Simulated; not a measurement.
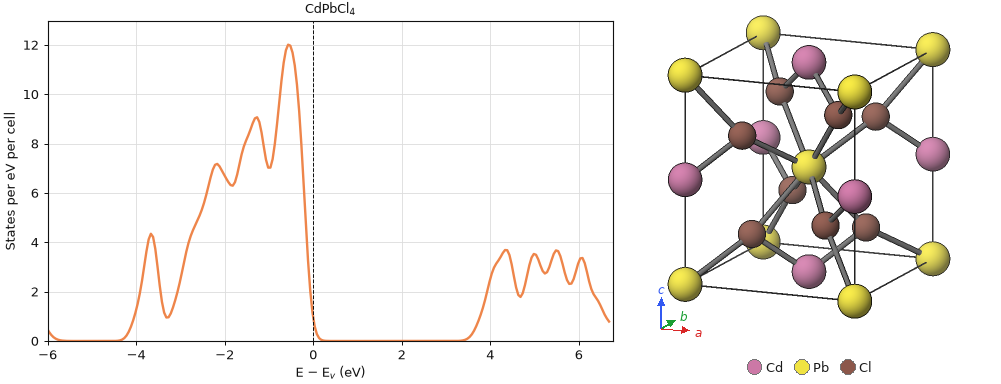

Density of states, beside the structure. Energies are counted from the top of the valence band. The curve is built from the levels of the k mesh with Gaussians 0.3 eV wide, which also blur the band edges.

Structure: CdPbCl4, space group I222 (No. 23), 6 atoms in the cell, BPS4-23 type type.

Level of theory: DFT, r2SCAN+rVV10, plane waves, PAW, no spin polarisation, 6×6×6 k mesh, 500 eV cutoff, Fermi-Dirac smearing of 0.03 eV.

Metal or insulator, going by the density of states?

There is a gap; over the k points computed it is 3.59 eV (indirect; the smallest direct gap is 3.68 eV).

Where is the tallest peak of the filled states in the window?

Within the window shown, the tallest peak of the filled states lies 0.6 eV under the valence-band top, at about 12 states per eV and cell.

How wide is the upper valence band?

The upper group of valence states starts about 4.1 eV under the valence-band top, with a gap beneath it; it holds about 24 electrons a cell.

Spin-orbit coupling is left out, which matters for Pb.

The r2SCAN+rVV10 single point behind this (6 atoms in its input) took 30 s (wall time) on 2 threads of Intel Xeon Platinum 8488C (Sapphire Rapids). Launch command: `dft run input.yaml --threads 2 --pin off --max-ram 2211MiB --backend cpu --events-out ev --progress --plain --runs-dir out`. The host was shared with other jobs. The program was a development build.
